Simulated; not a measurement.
# 2H-GdCl₂ 3 layers, 2H (AA'): how its atoms lie

2H-GdCl₂ 3 layers, 2H (AA'); a = 3.775 Å in the plane. The picture shows the structure after relaxing cell and atoms with PBE with D4 dispersion.

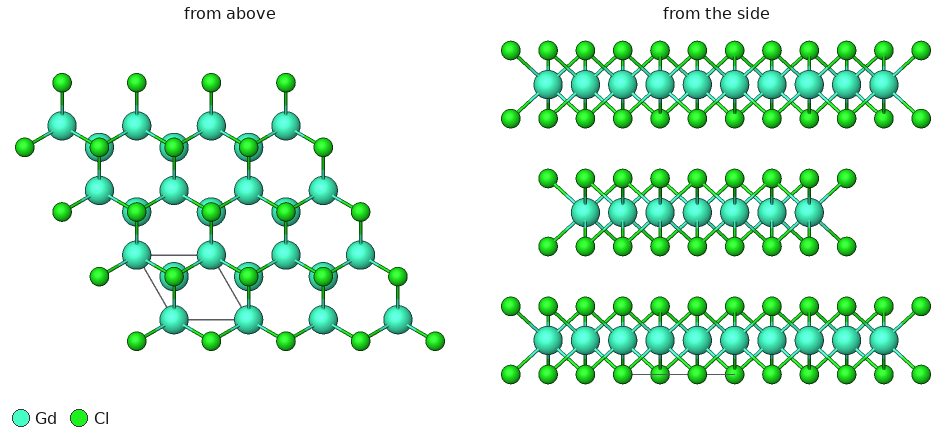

Three layers lie on one another. The gap between them, from the highest nuclei of one to the lowest of the next, measures 3.03 Å, and no bonds cross it. The closest atoms on its two sides are 3.73 Å apart. Around each Gd lie six Cl, at the corners of a trigonal prism, 2.78 Å away. Seen from above, the lower neighbours of Gd hide right under the upper ones, as in any trigonal prism that stands upright.

Measured cost: 6.7 min on 4 threads of Intel Xeon Platinum 8559C (Emerald Rapids), shared host (cell relaxation, PBE-D4, spin-polarised, GdCl2, 9 atoms, k-mesh 12×12×1, cutoff 420 eV).
